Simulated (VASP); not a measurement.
## Driving VASP from ASE on SbPd

Do ASE scripts that read SbPd from different structure formats give one answer, and do several routes find one equilibrium volume? All runs use PBEsol. Left out of this account: 1 further run (self-consistent run: a reference on another mesh). The start is a cell from a database of measured crystal structures.

Calculated with VASP 6.6.1; PBEsol; plane waves and PAW (Sb, Pd).

### Step 1. The structure

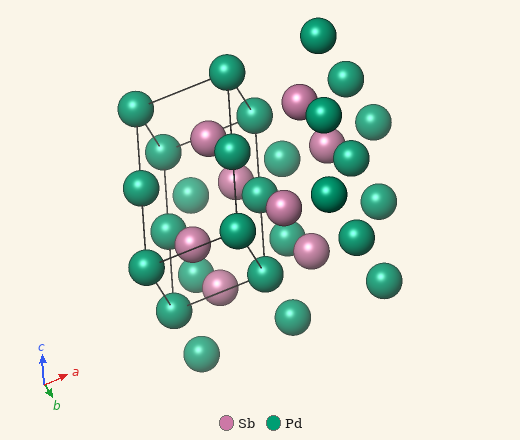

The cell as given, from a free direction (antimony pink, palladium teal). 2×2×1 cells are drawn. Some periodic images of atoms are drawn too.

### Step 2. Self-consistent run (PBEsol, through ASE)

A single point through ASE, with the structure read from an extended xyz file.

Contents of run.py:

```python
import numpy as np
from ase.calculators.vasp import Vasp
from ase.io import read
from ase.dft.bandgap import bandgap

atoms = read('SbPd.xyz')

calc = Vasp(
    xc='pbesol',
    pp='PBE',
    prec='Accurate',
    encut=400,
    ediff=1e-06,
    nelm=100,
    ismear=-1,
    sigma=0.05,
    lreal=False,
    algo='Normal',
    nbands=21,
    lasph=True,
    lorbit=11,
    lwave=False,
    lcharg=False,
    kpar=4,
    isif=2,
    pp_version='64',
    setups={'Sb': '', 'Pd': ''},
    kpts=(9, 9, 6),
    gamma=True,
    txt='vasp.out',
)
atoms.calc = calc

print("energy (eV):", round(atoms.get_potential_energy(), 6))
print("Fermi level (eV):", round(calc.get_fermi_level(), 4))
print("forces (eV/A):")
print(np.round(atoms.get_forces(), 4))
print("stress (GPa, Voigt, tension positive):", np.round(atoms.get_stress() * 160.21766, 3))
gap, p1, p2 = bandgap(calc, direct=False)
print("gap on the mesh (eV):", round(gap, 4))
```

Contents of SbPd.xyz:

```xyz
4
Lattice="4.0753000000 0.0000000000 0.0000000000 -2.0376500000 3.5293133280 0.0000000000 0.0000000000 0.0000000000 5.5910000000" Properties=species:S:1:pos:R:3 pbc="T T T"
Sb    -0.0000000002      2.3528755521      1.3977500000
Sb     2.0376500002      1.1764377759      4.1932500000
Pd     0.0000000000      0.0000000000      0.0000000000
Pd     0.0000000000      0.0000000000      2.7955000000
```

PAW data sets: Sb and Pd (PBE family, release 64).

Started as:

```
export ASE_VASP_COMMAND="mpirun -np 4 vasp_std"
python run.py
```

The program printed:

```text
energy (eV): -22.901329
Fermi level (eV): 9.4644
forces (eV/A):
[[ 0.  0.  0.]
 [-0. -0.  0.]
 [-0. -0.  0.]
 [-0. -0.  0.]]
stress (GPa, Voigt, tension positive): [-0.252 -0.252  0.405 -0.    -0.    -0.   ]
gap on the mesh (eV): 0.0
```

The job ended after 22 s (4 MPI ranks of Intel Xeon Platinum 8488C (Sapphire Rapids), shared host; peak memory 0.78 GiB).

Lines that name or quote the potential files are left out of all logs, and their timing lines are given in words.

The INCAR that ASE wrote:

```
ENCUT = 400.000000
SIGMA = 0.050000
EDIFF = 1.00e-06
ALGO = Normal
GGA = PS
PREC = Accurate
ISIF = 2
ISMEAR = -1
KPAR = 4
LORBIT = 11
NBANDS = 21
NELM = 100
LASPH = .TRUE.
LCHARG = .FALSE.
LWAVE = .FALSE.
LREAL = .FALSE.
```

The KPOINTS that ASE wrote:

```
KPOINTS created by Atomic Simulation Environment
0
Gamma
9 9 6
0 0 0
```

vasp.out:

```text
[banner, memory and clock lines left out]
running    4 mpi-ranks, on    1 nodes
 distrk:  each k-point on    1 cores,    4 groups
 distr:  one band on    1 cores,    1 groups

 POSCAR found type information on POSCAR SbPd
 POSCAR found :  2 types and       4 ions
|                                                                             |
|               ----> ADVICE to this user running VASP <----                  |
|                                                                             |
|     You enforced a specific xc type in the INCAR file but a different       |
|     [... a line on the potential file left out ...]
|     I HOPE YOU KNOW WHAT YOU ARE DOING!                                     |
|                                                                             |

 LDA part: xc-table for (Slater+PW92), standard interpolation
 POSCAR, INCAR and KPOINTS ok, starting setup
 FFT: planning ... GRIDC
 FFT: planning ... GRID_SOFT
 FFT: planning ... GRID
 WAVECAR not read
 entering main loop
       N       E                     dE             d eps       ncg     rms          rms(c)
DAV:   1     0.146410436219E+03    0.14641E+03   -0.10846E+04  2024   0.100E+03
DAV:   2    -0.172814939959E+02   -0.16369E+03   -0.15521E+03  2285   0.233E+02
DAV:   3    -0.233092987151E+02   -0.60278E+01   -0.58883E+01  2332   0.476E+01
DAV:   4    -0.233885147732E+02   -0.79216E-01   -0.79165E-01  2236   0.578E+00
DAV:   5    -0.233900341784E+02   -0.15194E-02   -0.15193E-02  2420   0.864E-01    0.104E+01
DAV:   6    -0.230469622887E+02    0.34307E+00   -0.17460E+00  2166   0.124E+01    0.496E+00
DAV:   7    -0.229444960534E+02    0.10247E+00   -0.34379E-01  2111   0.586E+00    0.321E+00
DAV:   8    -0.229104023403E+02    0.34094E-01   -0.10995E-01  2216   0.266E+00    0.280E-01
DAV:   9    -0.229096988648E+02    0.70348E-03   -0.27748E-03  2221   0.365E-01    0.212E-01
DAV:  10    -0.229094718995E+02    0.22697E-03   -0.10071E-03  2176   0.205E-01    0.287E-02
DAV:  11    -0.229094621785E+02    0.97209E-05   -0.76313E-05  2382   0.783E-02    0.178E-02
DAV:  12    -0.229094635841E+02   -0.14055E-05   -0.56505E-06  2171   0.176E-02    0.108E-02
DAV:  13    -0.229094626938E+02    0.89030E-06   -0.49996E-07  1313   0.491E-03
   1 F= -.22909463E+02 E0= -.22901329E+02  d E =-.162672E-01
```

Parts of OUTCAR (step 2):

```text
ion  position               nearest neighbor table
   1  0.333  0.667  0.250-   3 2.74   4 2.74   3 2.74   4 2.74   3 2.74   4 2.74   2 3.65   2 3.65
                             2 3.65   2 3.65   2 3.65   2 3.65
   2  0.667  0.333  0.750-   3 2.74   4 2.74   3 2.74   4 2.74   3 2.74   4 2.74   1 3.65   1 3.65
                             1 3.65   1 3.65   1 3.65   1 3.65
   3  0.000  0.000  0.000-   1 2.74   2 2.74   1 2.74   2 2.74   2 2.74   1 2.74   4 2.80   4 2.80

  LATTYP: Found a hexagonal cell.
 ALAT       =     4.0753000000
 C/A-ratio  =     1.3719235394

 Subroutine GETGRP returns: Found 24 space group operations
 (whereof 12 operations were pure point group operations)

The static configuration has the point symmetry D_3d.
 The point group associated with its full space group is D_6h.

 Found     48 irreducible k-points:

   k-points           NKPTS =     48   k-points in BZ     NKDIM =     48   number of bands    NBANDS=     21

   dimension x,y,z NGX =    28 NGY =   28 NGZ =   36
   dimension x,y,z NGXF=    56 NGYF=   56 NGZF=   72

   ENCUT  =  400.0 eV  29.40 Ry    5.42 a.u.   6.65  6.65  9.12*2*pi/ulx,y,z

   NELECT =      30.0000    total number of electrons

 k-points in reciprocal lattice and weights: KPOINTS created by Atomic Simulation Env
   0.00000000  0.00000000  0.00000000       0.002
   0.11111111  0.00000000  0.00000000       0.012
   0.22222222  0.00000000  0.00000000       0.012
   0.33333333 -0.00000000  0.00000000       0.012
   0.44444444  0.00000000  0.00000000       0.012
   0.11111111  0.11111111  0.00000000       0.012
   0.22222222  0.11111111  0.00000000       0.025
   0.33333333  0.11111111  0.00000000       0.025
   0.44444444  0.11111111  0.00000000       0.012
[...]
0.33333333  0.22222222  0.50000000       0.025
   0.33333333  0.33333333  0.50000000       0.004

 average (electrostatic) potential at core
       1 -83.3110       2 -83.3110       3 -71.4448       4 -71.4448

 E-fermi :   9.4644

 k-point     1 :       0.0000    0.0000    0.0000
  band No.  band energies     occupation
    ...
      9       6.0731      2.00000
     10       6.0731      2.00000
     11       7.1129      2.00000
     12       7.1129      2.00000
     13       9.3803      1.68612
     14      10.0634      0.00001
     15      10.0634      0.00001
     16      12.1455      0.00000
     17      12.5681      0.00000
     18      12.6751      0.00000
    ...

 k-point     2 :       0.1111    0.0000    0.0000
  band No.  band energies     occupation
    ...
     10       6.1166      2.00000
     11       7.0922      2.00000
     12       7.1140      2.00000
     13       9.1740      1.99400
     14       9.3125      1.90854
     15       9.7361      0.00868
     16      11.5733      0.00000
     17      12.2184      0.00000
     18      12.7094      0.00000
     19      13.7273      0.00000
    ...

 k-point     3 :       0.2222    0.0000    0.0000
  band No.  band energies     occupation
    ...
     11       7.0475      2.00000
     12       7.1184      2.00000
     13       7.8030      2.00000
     14       8.9506      1.99993
     15       9.0687      1.99927
     16      10.5957      0.00000
     17      12.1029      0.00000
     18      12.9358      0.00000
     19      13.8475      0.00000
     20      15.7029      0.00000
    ...

  Total        0.1264305      0.1264305     -0.2031988     -0.0000000      0.0000000      0.0000000
  in kB        2.5189707      2.5189707     -4.0484832     -0.0000000      0.0000000      0.0000000
  external PRESSURE =       0.3298194 kB  Pullay stress =       0.0000000 kB

  energy-cutoff  :      400.00
  volume of cell :       80.42
      direct lattice vectors                 reciprocal lattice vectors
     4.075300000  0.000000000  0.000000000     0.245380708  0.141670618  0.000000000
    -2.037650000  3.529313328  0.000000000     0.000000000  0.283341236  0.000000000
     0.000000000  0.000000000  5.591000000     0.000000000  0.000000000  0.178858880

 POSITION                                       TOTAL-FORCE (eV/Angst)
 -----------------------------------------------------------------------------------
     -0.00000      2.35288      1.39775         0.000000      0.000000      0.000000
      2.03765      1.17644      4.19325        -0.000000     -0.000000      0.000000
      0.00000      0.00000      0.00000        -0.000000     -0.000000      0.000000
      0.00000      0.00000      2.79550        -0.000000     -0.000000      0.000000
 -----------------------------------------------------------------------------------
    total drift:                               -0.000000      0.000000      0.000000

  FREE ENERGIE OF THE ION-ELECTRON SYSTEM (eV)
  ---------------------------------------------------
  free  energy   TOTEN  =       -22.9094626938 eV

  energy  without entropy=      -22.8931954803  energy(sigma->0) =      -22.90132909

 total charge
# of ion       s       p       d       tot
------------------------------------------
    1        1.154   1.168   0.062   2.385
    2        1.154   1.168   0.062   2.385
    3        0.479   0.529   8.609   9.617
    4        0.479   0.529   8.609   9.617
--------------------------------------------------
tot          3.267   3.394  17.343  24.003

[... 3 further parts left out ...]
```

The PAW data sets were made with PBE, which is usual practice but a small mismatch for other functionals.

Numbers from this step:

```yaml
electronic_steps: 13
electrons: 30
bands: 21
irreducible_k_points: 48
symmetry_operations: 24
free_energy_toten: -22.91 eV
energy_at_zero_smearing: -22.90 eV
fermi_energy: 9.464 eV
pressure: 0.03298 GPa
metallic: yes
```

The pressure is 0.03 GPa and the largest force 0.000 eV/Å.

### Step 3. A single point (PBEsol, through ASE)

The single point through ASE, with the structure read from a CIF with its space group. The mesh changes to 8×8×5, so this is no clean test of the format.

run.py: that of step 2 with these lines changed.

```diff
@@ -5,3 +5,3 @@
 
-atoms = read('SbPd.xyz')
+atoms = read('SbPd.cif')
 
@@ -27,3 +27,3 @@
     setups={'Sb': '', 'Pd': ''},
-    kpts=(9, 9, 6),
+    kpts=(8, 8, 5),
     gamma=True,
```

Contents of SbPd.cif:

```cif
data_SbPd
_cell_length_a 4.07530000
_cell_length_b 4.07530000
_cell_length_c 5.59100000
_cell_angle_alpha 90.00000000
_cell_angle_beta 90.00000000
_cell_angle_gamma 120.00000000
_space_group_name_H-M_alt 'P6_3/mmc'
_space_group_name_Hall '-P 6c 2c'
_space_group_IT_number 194
loop_
_space_group_symop_operation_xyz
'x,y,z'
'-x,-y,-z'
'x-y,x,z+1/2'
'-x+y,-x,-z+1/2'
'-y,x-y,z'
'y,-x+y,-z'
'-x,-y,z+1/2'
'x,y,-z+1/2'
'-x+y,-x,z'
'x-y,x,-z'
'y,-x+y,z+1/2'
'-y,x-y,-z+1/2'
'-y,-x,-z+1/2'
'y,x,z+1/2'
'-x,-x+y,-z'
'x,x-y,z'
'-x+y,y,-z+1/2'
'x-y,-y,z+1/2'
'y,x,-z'
'-y,-x,z'
'x,x-y,-z+1/2'
'-x,-x+y,z+1/2'
'x-y,-y,-z'
'-x+y,y,z'
loop_
_atom_site_label
_atom_site_type_symbol
_atom_site_symmetry_multiplicity
_atom_site_Wyckoff_symbol
_atom_site_fract_x
_atom_site_fract_y
_atom_site_fract_z
_atom_site_occupancy
Sb1 Sb 2 c 0.3333333333 0.6666666667 0.2500000000 1
Pd1 Pd 2 a 0.0000000000 0.0000000000 0.0000000000 1
```

The program printed:

```text
energy (eV): -22.881021
Fermi level (eV): 9.497
forces (eV/A):
[[-0.  0.  0.]
 [ 0. -0.  0.]
 [ 0.  0.  0.]
 [ 0.  0.  0.]]
stress (GPa, Voigt, tension positive): [-0.493 -0.493  0.416 -0.    -0.     0.   ]
gap on the mesh (eV): 0.0
```

It took 16 s on 4 MPI ranks; peak memory 0.71 GiB.

The INCAR that ASE wrote:

```
ENCUT = 400.000000
SIGMA = 0.050000
EDIFF = 1.00e-06
ALGO = Normal
GGA = PS
PREC = Accurate
ISIF = 2
ISMEAR = -1
KPAR = 4
LORBIT = 11
NBANDS = 21
NELM = 100
LASPH = .TRUE.
LCHARG = .FALSE.
LWAVE = .FALSE.
LREAL = .FALSE.
```

ASE turned this into the KPOINTS:

```
KPOINTS created by Atomic Simulation Environment
0
Gamma
8 8 5
0 0 0
```

vasp.out:

```text
[banner, memory and clock lines left out]
running    4 mpi-ranks, on    1 nodes
 distrk:  each k-point on    1 cores,    4 groups
 distr:  one band on    1 cores,    1 groups

 POSCAR found type information on POSCAR SbPd
 POSCAR found :  2 types and       4 ions
 [... a notice as in an earlier step ...]

 LDA part: xc-table for (Slater+PW92), standard interpolation
 POSCAR, INCAR and KPOINTS ok, starting setup
 FFT: planning ... GRIDC
 FFT: planning ... GRID_SOFT
 FFT: planning ... GRID
 WAVECAR not read
 entering main loop
       N       E                     dE             d eps       ncg     rms          rms(c)
DAV:   1     0.143689020477E+03    0.14369E+03   -0.10772E+04  1284   0.101E+03
DAV:   2    -0.175653789483E+02   -0.16125E+03   -0.15275E+03  1428   0.231E+02
DAV:   3    -0.232933867658E+02   -0.57280E+01   -0.56103E+01  1474   0.470E+01
DAV:   4    -0.233642170538E+02   -0.70830E-01   -0.70793E-01  1385   0.566E+00
DAV:   5    -0.233656411557E+02   -0.14241E-02   -0.14241E-02  1539   0.848E-01    0.104E+01
DAV:   6    -0.230316507323E+02    0.33399E+00   -0.17456E+00  1340   0.123E+01    0.502E+00
DAV:   7    -0.229266444573E+02    0.10501E+00   -0.35286E-01  1310   0.598E+00    0.326E+00
DAV:   8    -0.228922111691E+02    0.34433E-01   -0.11173E-01  1430   0.267E+00    0.288E-01
DAV:   9    -0.228913956981E+02    0.81547E-03   -0.29005E-03  1415   0.379E-01    0.220E-01
DAV:  10    -0.228911463973E+02    0.24930E-03   -0.10518E-03  1410   0.208E-01    0.302E-02
DAV:  11    -0.228911343577E+02    0.12040E-04   -0.89442E-05  1453   0.853E-02    0.190E-02
DAV:  12    -0.228911357215E+02   -0.13638E-05   -0.65996E-06  1410   0.195E-02    0.116E-02
DAV:  13    -0.228911348043E+02    0.91716E-06   -0.57183E-07   825   0.530E-03
   1 F= -.22891135E+02 E0= -.22881021E+02  d E =-.202274E-01
```

OUTCAR, selected parts (step 3):

```text
 Found     30 irreducible k-points:

   k-points           NKPTS =     30   k-points in BZ     NKDIM =     30   number of bands    NBANDS=     21

   NELECT =      30.0000    total number of electrons

 E-fermi :   9.4970

 k-point     1 :       0.0000    0.0000    0.0000
  band No.  band energies     occupation
    ...
      9       6.0816      2.00000
     10       6.0816      2.00000
     11       7.1267      2.00000
     12       7.1267      2.00000
     13       9.3917      1.78291
     14      10.0639      0.00002
     15      10.0639      0.00002
     16      12.1363      0.00000
     17      12.5657      0.00000
     18      12.6791      0.00000
    ...

 k-point     2 :       0.1250    0.0000    0.0000
  band No.  band energies     occupation
    ...
     10       6.1364      2.00000
     11       7.1011      2.00000
     12       7.1282      2.00000
     13       8.9962      1.99991
     14       9.3046      1.95825
     15       9.6568      0.07866
     16      11.4582      0.00000
     17      12.2192      0.00000
     18      12.7291      0.00000
     19      13.7975      0.00000
    ...

  Total        0.2473471      0.2473471     -0.2088388     -0.0000000      0.0000000      0.0000000
  in kB        4.9280848      4.9280848     -4.1608532     -0.0000000      0.0000000      0.0000000
  external PRESSURE =       1.8984388 kB  Pullay stress =       0.0000000 kB

 POSITION                                       TOTAL-FORCE (eV/Angst)
 -----------------------------------------------------------------------------------
     -0.00000      2.35288      1.39775        -0.000000      0.000000      0.000000
      2.03765      1.17644      4.19325         0.000000     -0.000000      0.000000
      0.00000      0.00000      0.00000         0.000000      0.000000      0.000000
      0.00000      0.00000      2.79550         0.000000      0.000000      0.000000
 -----------------------------------------------------------------------------------
    total drift:                                0.000000     -0.000000      0.000000

  FREE ENERGIE OF THE ION-ELECTRON SYSTEM (eV)
  ---------------------------------------------------
  free  energy   TOTEN  =       -22.8911348043 eV

  energy  without entropy=      -22.8709073729  energy(sigma->0) =      -22.88102109

 total charge
# of ion       s       p       d       tot
------------------------------------------
    1        1.156   1.165   0.063   2.384
    2        1.156   1.165   0.063   2.384
    3        0.477   0.529   8.613   9.619
    4        0.477   0.529   8.613   9.619
--------------------------------------------------
tot          3.267   3.388  17.351  24.006

[... 7 parts as in an earlier step ...]

[... 6 further parts left out ...]
```

The k-mesh is coarse for a metal.

Numbers from this step:

```
irreducible k points    : 30
free energy (TOTEN)     : -22.89 eV
energy at zero smearing : -22.88 eV
Fermi energy            : 9.497 eV
pressure                : 0.1898 GPa
```

The energy lies +5.08 meV an atom from the first script, on another mesh.

(Part 1 of 3 ends here.)

[Lines on the potential files, build, host, timing and source positions are cut from VASP's logs without a mark.]

[Logs are printed without paths, hosts, clocks, repeated set-up lines and the standing remarks that a program may print on its own settings, such as how far it seeks lower states.]

[Hosts, paths, dates, database ids (printed as entryN), source tags and the programs' standing remarks are cut or masked in the printed files.]

[A measured line is paired with the nearest computed mode of its activity, which favours agreement.]

[In band tables of VASP the shares of atoms and orbitals are scaled to a sum of 1 inside the atoms' spheres.]
